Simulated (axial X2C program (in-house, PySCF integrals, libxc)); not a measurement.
# Relativistic diatomic calculation for TeGa⁺

System: TeGa⁺, single determinant with Ω = 2 (not the lowest found). The distance is the PBE0 minimum at charge 1.
Method: expectation values, HF and Kohn-Sham, two-component X2C with atomic mean-field Coulomb and Gaunt terms, Te dyall-cv3z, Ga dyall-cv3z (cores contracted) (axial X2C program (in-house, PySCF integrals, libxc)).

Input file:
```
{"zs": [52, 31], "q": 1, "bas": ["dyall-cv3z", "dyall-cv3z"], "r0": 2.45, "levels": ["PBE0", "HF", "PBE50", "PBE", "B3LYP"], "nst": 3}
```

The line is the task of a batch: nuclear charges, charge, bases, the levels to run, a first guess of the distance and further settings. This report covers the levels named above. The log is that of the reference distance, started from orbitals converged before.

The run was one of a batch that the task file lists, launched with:
```bash
python <driver script> task.json out
```

The program's output:
```
two-component X2C + atomic mean field  PBE0
basis functions 232  fitting functions 1255  grid points 5803
iter        total energy     max residual
   1      -8733.431380299     1.37e-05
   2      -8733.431380302     1.42e-05
   3      -8733.431380305     3.21e-06
   4      -8733.431380305     1.66e-06
converged
one-electron -12622.59831318  Coulomb 3835.81783686  exact exchange -62.22230506  xc functional -190.61197764  nuclear repulsion 310.87232653  atomic mean-field constant -4.68894783
```

Expectation values by level of theory:

```
                                             quantity   PBE0     HF  PBE50    PBE  B3LYP
effective field for an electron dipole moment (GV/cm)  0.584  0.806  0.586  0.672  0.711
           field gradient at the first nucleus (a.u.)   5.66   6.04   5.85   5.34   5.10
          field gradient at the second nucleus (a.u.)  −1.13  −1.25  −1.19  −1.07  −1.11
                           A∥/gI, first nucleus (MHz)    449    337    424    476    495
                          A∥/gI, second nucleus (MHz)    273    150    245    308    266
```

Each column comes from one determinant with 2 or more unpaired spinors, which can mix states, in a basis with contracted cores. The levels disagree widely: A∥/gI at the second nucleus runs from 150 to 308 MHz. They may not all have settled in the same state, and these values aren't reliable properties of the molecule.

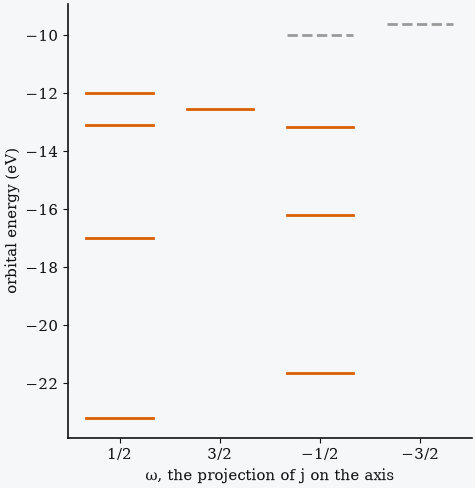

Fig. 1: Orbital energies (PBE0) near the frontier at 2.74 Å, filled (solid) and empty (dashed). The highest filled spinor (1/2; 86 % Te p, 10 % Ga p) lies at −12.00 eV, the lowest empty one (−1/2; 55 % Te p, 29 % Ga p) at −9.99 eV.

Results in brief:

- outcome: converged; the levels of theory disagree widely
- hardware: 1 thread of Arm Neoverse V1, 112 GiB of memory available, shared host
- wall time: 7.4 s
- peak memory: 0.51 GiB
